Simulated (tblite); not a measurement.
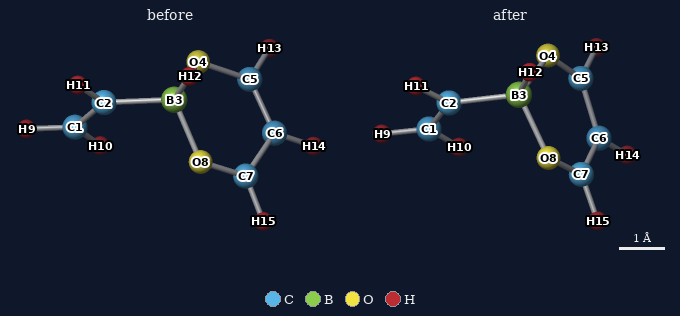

The structure of C$_{5}$H$_{7}$BO$_{2}$ before (left) and after (right) a relaxation, at one scale.

The picture is a ball-and-stick view, seen at a tilt.

Theory: tblite 0.8.0, GFN2-xTB geometry optimisation, gas phase. 

> Describe what moved and what it gained.

Over 70 geometry steps the energy falls by 17.8 kcal/mol. The largest move after the best rigid fit is that of H14, 0.71 Å. By element the largest moves are H 0.71 Å, C 0.38 Å, O 0.38 Å, B 0.28 Å. Some distances before and after: O4–C5 1.406 → 1.259 Å, C6–C7 1.473 → 1.391 Å, C5–C6 1.330 → 1.391 Å, B3–O8 1.505 → 1.552 Å. Among the angles between lasting bonds that change: C2–B3–H12 109.6° → 116.6°, O8–C7–H15 119.5° → 115.4°, O4–C5–C6 121.1° → 125.2°. Groups turn about B3–O4 by about 30°, B3–O8 by about 30°.

The GFN2-xTB geometry optimisation behind this (15 atoms in its input) took 0.32 s (wall time) on one thread of Arm Neoverse V2, with a peak memory of 0.18 GiB. The host was shared with other jobs.
